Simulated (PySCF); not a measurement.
**C₅H₈ClNO: spin–spin coupling calculation**

System: C₅H₈ClNO.
Method: mPW1PW91/def2-SVPD indirect spin-spin coupling, non-relativistic, gas phase (PySCF 2.14.0).

The geometry comes from this level: GFN2-xTB. Figures and captions count atoms from 1; the log counts them from 0 in places.

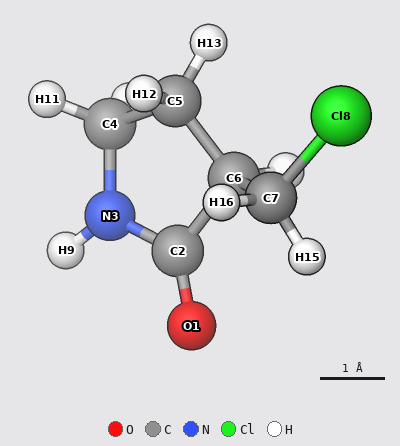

Fig. 1: The input geometry (ball-and-stick view, seen at a tilt; atoms are numbered from 1 in the order of the input).

The input
```
{"job": {"kind": "j", "xc": "mPW1PW91", "basis": "def2-SVPD"}, "charge": 0, "multiplicity": 1}
O     -0.662514     1.353119    -1.963323
C     -0.035272     0.775629    -1.109458
N      1.207107     1.078715    -0.690251
C      1.744660     0.202312     0.323120
C      0.492110    -0.491302     0.872037
C     -0.494126    -0.444695    -0.297850
C     -1.951981    -0.315774     0.096585
Cl    -2.507175    -1.782073     0.948242
H      1.755114     1.804014    -1.122881
H      2.440132    -0.521802    -0.120303
H      2.278023     0.772259     1.086982
H      0.088824     0.076343     1.711525
H      0.694006    -1.505129     1.208605
H     -0.373434    -1.322945    -0.941164
H     -2.576193    -0.193217    -0.788222
H     -2.106880     0.523489     0.774946
```

The first line tells a small driver script what to run in PySCF; the rest is the geometry in Å.

Hardware: 1 CPU thread, shared host.

Launched with:
```bash
OMP_NUM_THREADS=1 python <driver script> task.json out
```

Output
```
coarse grid: 14168 points
cycle   1  E = -784.9116538367  dE =  1.239e+00  |g| = 8.025e-01  |ddm| = 6.857e+00
cycle   2  E = -784.4501477565  dE =  4.615e-01  |g| = 1.714e+00  |ddm| = 3.358e+00
cycle   3  E = -785.0419838800  dE = -5.918e-01  |g| = 1.723e-01  |ddm| = 2.525e+00
cycle   4  E = -785.0476205346  dE = -5.637e-03  |g| = 7.892e-02  |ddm| = 4.021e-01
cycle   5  E = -785.0489352137  dE = -1.315e-03  |g| = 1.665e-02  |ddm| = 1.528e-01
cycle   6  E = -785.0489963000  dE = -6.109e-05  |g| = 5.407e-03  |ddm| = 4.146e-02
cycle   7  E = -785.0490026546  dE = -6.355e-06  |g| = 1.230e-03  |ddm| = 1.314e-02
final grid: 132968 points
cycle   8  E = -785.1453110838  dE = -3.771e-05  |g| = 8.979e-03  |ddm| = 1.782e-01
cycle   9  E = -785.1452684872  dE =  4.260e-05  |g| = 1.709e-02  |ddm| = 3.937e-02
cycle  10  E = -785.1453282772  dE = -5.979e-05  |g| = 1.729e-03  |ddm| = 2.408e-02
cycle  11  E = -785.1453289271  dE = -6.499e-07  |g| = 2.361e-04  |ddm| = 2.872e-03
cycle  12  E = -785.1453289385  dE = -1.141e-08  |g| = 1.078e-04  |ddm| = 9.264e-04
cycle  13  E = -785.1453289412  dE = -2.711e-09  |g| = 3.694e-05  |ddm| = 2.505e-04
cycle  14  E = -785.1453289415  dE = -3.122e-10  |g| = 6.057e-06  |ddm| = 8.566e-05
```

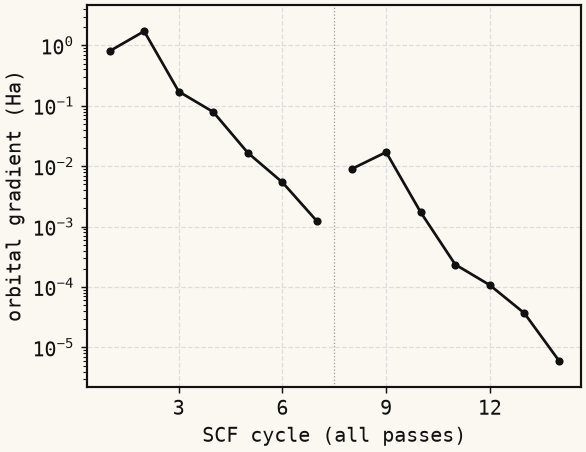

Fig. 2: Convergence of the self-consistent field: orbital gradient against the SCF cycle. The dotted line marks the change from a coarse to the final integration grid. The first 7 cycles use a coarse grid, the final grid takes over at cycle 8, and the field converges after 14 cycles in all.

```
converged SCF energy = -785.1453289415

Indirect spin-spin couplings (Hz)
  i      j    bonds     total        FC       PSO       DSO        SD
  0 O    1 C    1      3.950    -7.254    11.330    -0.126         -
  0 O    2 N    2      5.539     6.879    -2.197    -0.016     0.874
  0 O    3 C    3      0.195    -0.160     0.291     0.063         -
  0 O    4 C    3     -0.303    -0.468     0.115     0.050         -
  0 O    5 C    2     -4.941    -5.974     1.019     0.014         -
  0 O    6 C    3     -1.711    -1.816     0.120    -0.016         -
  0 O    8 H    3      2.040     0.685     1.256     0.100         -
  0 O    9 H    4     -1.406    -1.674     0.059     0.209         -
  0 O   10 H    4     -0.459    -0.667    -0.025     0.233         -
  0 O   11 H    4      0.152     0.032    -0.043     0.163         -
  0 O   13 H    3     -1.557    -1.595    -0.057     0.096         -
  1 C    2 N    1    -45.441   -48.297     3.051    -0.147    -0.048
  1 C    3 C    2      8.624     8.830    -0.236     0.030         -
  1 C    4 C    2      0.624     0.714    -0.182     0.092         -
  1 C    5 C    1     98.510    99.278    -1.149     0.382         -
  1 C    6 C    2     -0.093    -0.139    -0.058     0.104         -
  1 C    8 H    2      0.585     1.772    -0.748    -0.440         -
  1 C    9 H    3      0.306     0.493    -0.035    -0.151         -
  1 C   10 H    3      6.079     6.281     0.164    -0.367         -
  1 C   11 H    3      0.202     0.217    -0.080     0.064         -
  1 C   12 H    3      8.014     8.149     0.145    -0.280         -
  1 C   13 H    2    -11.556   -11.719    -0.173     0.335         -
  1 C   14 H    3      1.620     1.655    -0.287     0.252         -
  1 C   15 H    3      1.565     1.436    -0.147     0.276         -
  2 N    3 C    1    -31.048   -30.443     0.011    -0.113    -0.503
  2 N    4 C    2      0.102     0.034     0.064    -0.022     0.026
  2 N    5 C    2    -18.684   -18.829     0.157    -0.025     0.013
  2 N    6 C    3     -1.478    -1.476    -0.038     0.015     0.021
  2 N    8 H    1   -116.007  -113.567    -1.878    -0.466    -0.096
  2 N    9 H    2      1.871     1.899    -0.084     0.025     0.031
  2 N   10 H    2      1.023     1.106    -0.091     0.028    -0.020
  2 N   11 H    3     -0.020    -0.034    -0.028     0.025     0.017
  2 N   12 H    3     -3.247    -3.311    -0.104     0.162     0.006
  2 N   13 H    3     -0.323    -0.399    -0.012     0.057     0.030
  3 C    4 C    1     72.226    72.061    -0.088     0.252         -
  3 C    5 C    2     -3.729    -3.633    -0.160     0.064         -
  3 C    6 C    3      6.689     6.709     0.023    -0.043         -
  3 C    8 H    2      4.419     4.483     0.457    -0.520         -
  3 C    9 H    1    178.780   177.501     0.293     0.987         -
  3 C   10 H    1    182.569   181.315     0.294     0.960         -
  3 C   11 H    2     -8.287    -8.272    -0.005    -0.011         -
  3 C   12 H    2     -4.941    -4.965     0.087    -0.063         -
  3 C   13 H    3      0.107     0.135     0.009    -0.037         -
  3 C   15 H    4     -0.219    -0.206     0.100    -0.113         -
  4 C    5 C    1     77.461    77.626    -0.461     0.296         -
  4 C    6 C    2     -2.871    -2.738    -0.186     0.053         -
  4 C    8 H    3      8.198     8.348     0.454    -0.604         -
  4 C    9 H    2     -5.424    -5.410     0.044    -0.058         -
  4 C   10 H    2     -7.165    -7.167     0.092    -0.089         -
  4 C   11 H    1    167.766   166.099     0.589     1.078         -
  4 C   12 H    1    176.672   175.114     0.549     1.009         -
  4 C   13 H    2     -6.229    -6.224    -0.052     0.047         -
  4 C   14 H    3      9.010     9.133     0.230    -0.353         -
  4 C   15 H    3      4.492     4.422    -0.100     0.170         -
  5 C    6 C    1     89.725    90.321    -0.904     0.307         -
  5 C    8 H    3      8.037     8.227     0.397    -0.588         -
  5 C    9 H    3      0.151     0.140     0.045    -0.034         -
  5 C   10 H    3      5.506     5.603     0.254    -0.351         -
  5 C   11 H    2     -8.136    -8.207    -0.048     0.118         -
  5 C   12 H    2     -6.879    -6.914    -0.018     0.053         -
  5 C   13 H    1    170.327   168.524     0.457     1.346         -
  5 C   14 H    2     -6.392    -6.432    -0.070     0.111         -
  5 C   15 H    2     -5.501    -5.493    -0.112     0.105         -
  6 C    8 H    4      0.232     0.286     0.311    -0.366         -
  6 C    9 H    4      0.493     0.541     0.216    -0.264         -
  6 C   10 H    4     -0.377    -0.337     0.188    -0.228         -
  6 C   11 H    3      7.401     7.335    -0.238     0.305         -
  6 C   12 H    3      0.415     0.449     0.042    -0.077         -
  6 C   13 H    2    -10.801   -10.762    -0.143     0.103         -
  6 C   14 H    1    195.510   194.546    -0.098     1.061         -
  6 C   15 H    1    186.937   185.936    -0.090     1.091         -
  8 H    9 H    3     -0.220     0.119     1.101    -1.440         -
  8 H   10 H    3      1.621     1.740     0.663    -0.783         -
  8 H   11 H    4     -0.671    -0.211     1.371    -1.830         -
  8 H   13 H    4     -1.110    -0.593     1.472    -1.990         -
  8 H   14 H    5     -0.334     0.002     1.049    -1.386         -
  8 H   15 H    5     -0.210     0.033     0.846    -1.089         -
  9 H   10 H    2    -11.499   -11.055     1.665    -2.108         -
  9 H   11 H    3      7.130     7.829     1.677    -2.376         -
  9 H   12 H    3      5.130     4.925    -0.167     0.373         -
  9 H   13 H    4      0.506     0.339    -0.303     0.470         -
  9 H   14 H    5     -0.254     0.026     0.884    -1.164         -
  9 H   15 H    5     -0.241     0.039     0.943    -1.223         -
 10 H   11 H    3      7.036     6.812    -0.269     0.493         -
 10 H   12 H    3      0.165     0.499     0.902    -1.237         -
 10 H   13 H    4     -0.615    -0.150     1.335    -1.800         -
 10 H   14 H    5     -0.167     0.156     0.974    -1.297         -
 11 H   12 H    2    -14.378   -14.183     1.573    -1.769         -
 11 H   13 H    3      8.161     8.775     1.653    -2.268         -
 11 H   14 H    4     -0.354     0.003     0.960    -1.317         -
 11 H   15 H    4      0.459    -0.316    -1.493     2.268         -
 12 H   13 H    3      6.430     6.091    -0.330     0.668         -
 12 H   14 H    4     -0.856    -0.403     1.093    -1.546         -
 12 H   15 H    4     -0.386    -0.180     0.694    -0.900         -
 13 H   14 H    3      3.282     3.013     0.029     0.239         -
 13 H   15 H    3      8.454     9.152     1.734    -2.432         -
 14 H   15 H    2    -12.752   -12.645     1.578    -1.684         -
```

Results in brief

- outcome: converged
- total energy: −785.145329 hartree
- HOMO: −7.53 eV
- LUMO: 0.15 eV
- dipole moment: 4.12 D
- wall time: 69 s
- peak memory: 0.97 GiB

Notes

Settings chosen away from the usual ones: mPW1PW91/def2-SVPD.

Hardware: one thread of Arm Neoverse V1. The machine was shared with other jobs.
